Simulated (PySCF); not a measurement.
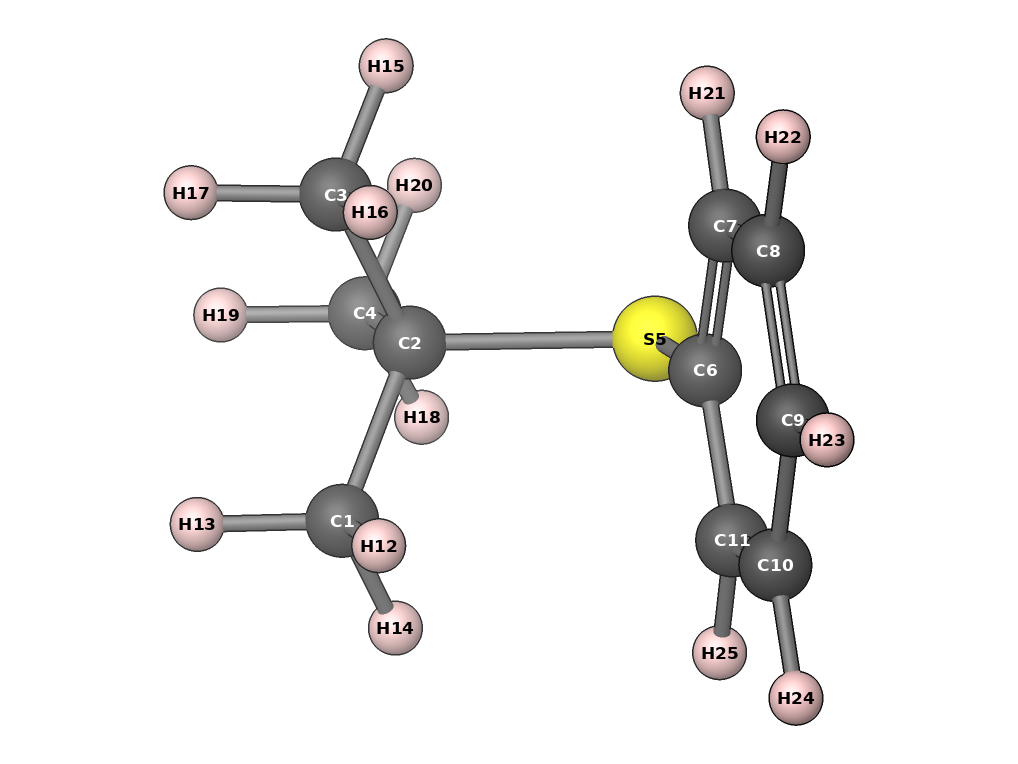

S5 lies behind C6. The molecule seen a little off the C6–S5 bond, C6 in front. Atoms fade into the background with distance from the viewer. The computed structure is the end point of a PBE0-D3(BJ)/def2-SVP optimisation. No frequency run is at hand to confirm it as a minimum.

What is the torsion angle C7–C6–S5–C2? The sign is positive where the front bond must turn clockwise to cover the back bond.

−91°, about perpendicular.

Cost: the PBE0-D3(BJ)/def2-SVP geometry optimisation behind this (25 atoms in its input) needed 2 min (wall time) on 2 threads of Intel Xeon 6975P-C, with a peak memory of 1.3 GiB. The host was shared, so the time is rough.
